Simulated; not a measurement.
ClGaH3NO

```yaml
atoms:
  - { symbol: Ga, position_ang: [-0.2702, 0.8125, 0.3115] }
  - { symbol: O, position_ang: [0.2775, -1.2184, 0.5168] }
  - { symbol: N, position_ang: [0.5045, 0.6639, -1.2361] }
  - { symbol: H, position_ang: [0.6269, -1.0964, -0.4004] }
  - { symbol: Cl, position_ang: [-1.3318, 1.2404, 2.0903] }
  - { symbol: H, position_ang: [-0.3862, -1.9146, 0.5060] }
  - { symbol: H, position_ang: [0.5792, 1.5126, -1.7882] }
```

The product side of a reaction path; geometry: PBE0-D4/def2-TZVP.

All numbers below come from an electronic-structure code, RKS PBE0-D4/def2-TZVPP.

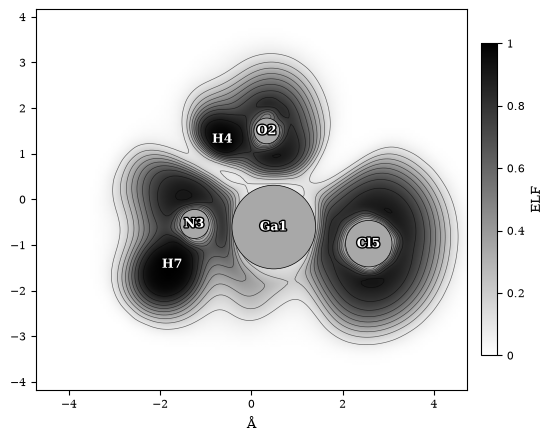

Figure 1. ELF on the plane of atoms O2, Ga1 and N3. Grey discs cover the atomic cores.

What does the map show?

Atoms in the plane: Ga, O, N, H and Cl.
Ga–N (1.74 Å): the ELF peaks at about 0.80 in the valence shell of N, 0.6 Å from its nucleus, and is about 0.30 at the midpoint.
Ga–O (2.11 Å): the ELF peaks at about 0.90 in the valence shell of O, 0.6 Å from its nucleus, and is about 0.20 at the midpoint.
Ga–Cl (2.12 Å): the ELF peaks at about 0.80 in the valence shell of Cl, 0.8 Å from its nucleus, and is about 0.60 at the midpoint.
O–H (0.99 Å): the ELF climbs to about 1 towards the hydrogen, as it does in any bond to H (an ordinary covalent bond to hydrogen).
N–H (1.02 Å): the ELF climbs to about 1 towards the hydrogen (a covalent bond by its length).
The ELF also peaks beside Cl5 and N3, away from the bonds: lone-pair regions.

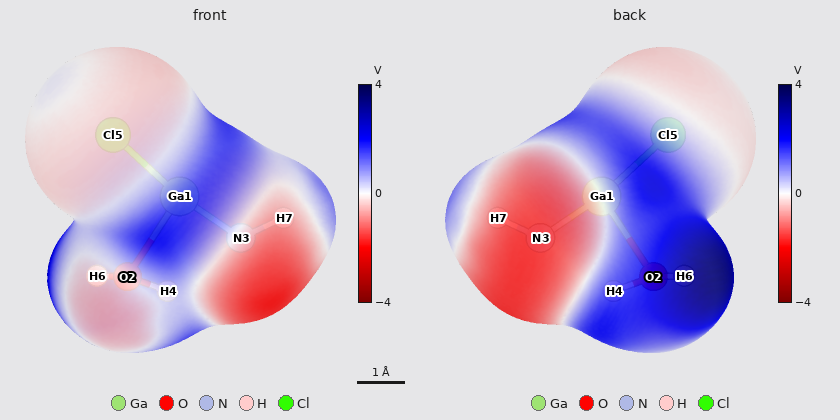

Figure 2. The electrostatic potential painted on the density surface at 0.002 e/bohr³, seen from the front and from behind; red is negative and blue positive.

Where is the surface potential most negative and most positive?

The most negative region (about −1.7 V) lies over N3, the most positive (about +3.4 V) over H6. N3 is a likely acceptor of a hydrogen bond.

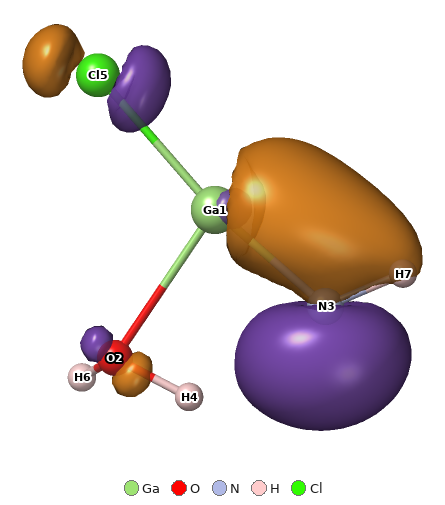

Figure 3. The HOMO−1 at ±0.15 Å⁻³ᐟ² (orange and purple are the two phases), seen at a tilt.

Where does this orbital lie, and at what energy?

Its weight (Hirshfeld) is mainly on N3 (about 65 %), Ga1 (about 20 %) and Cl5 (about 5 %). Its energy is −7.45 eV.

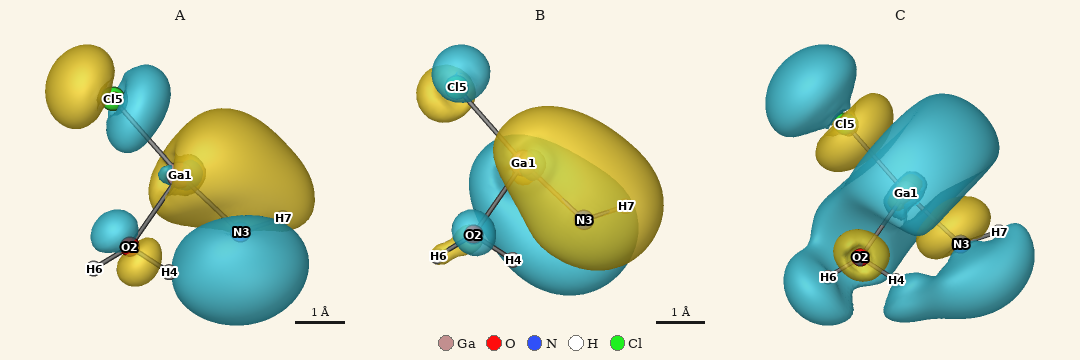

Figure 4. Three frontier orbitals at ±0.06 Å⁻³ᐟ² (yellow and cyan are the two phases), in no order.

Order the three orbitals by energy and name them.

A is the HOMO−1 (−7.45 eV). Its weight (Hirshfeld) is mainly on N3 (about 65 %), Ga1 (about 20 %) and Cl5 (about 5 %). B is the HOMO (−6.41 eV). It lies mainly on N3 (about 70 %) and Ga1 (about 20 %). C is the LUMO (−1.26 eV). By Hirshfeld shares it lies mainly on Ga1 (about 45 %), Cl5 (about 20 %) and N3 (about 20 %).

What is the HOMO–LUMO gap?

5.15 eV between the orbital energies.

The PBE0-D4/def2-TZVPP run behind this (7 atoms in its input) needed 4.2 s of wall time on 4 threads of Intel Xeon at 2.5 GHz. The command was `dft run in.yaml --threads 4 --pin off --events-out ev --progress --plain --max-ram 9574MiB`. The host was shared, and the program was a development build.
